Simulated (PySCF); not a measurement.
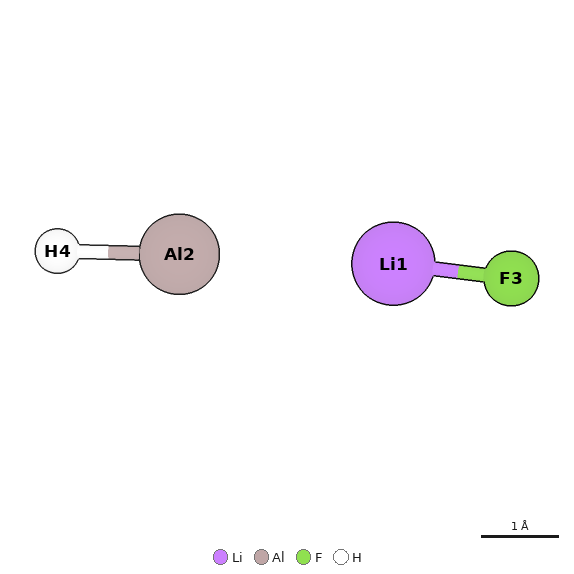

Atoms carry their numbers in the input. The computed structure is the end point of a PBE0-D4/def2-TZVP optimisation. No frequency run is at hand to confirm it as a minimum.

Give the bond lengths.

```
  bond  length (Å)
Li1–F3       1.577
Al2–H4       1.626
```

The PBE0-D4/def2-TZVP run behind this (4 atoms in its input) took 82 s of wall time on 2 threads of Arm Neoverse V1. The host was shared, so the time is rough.
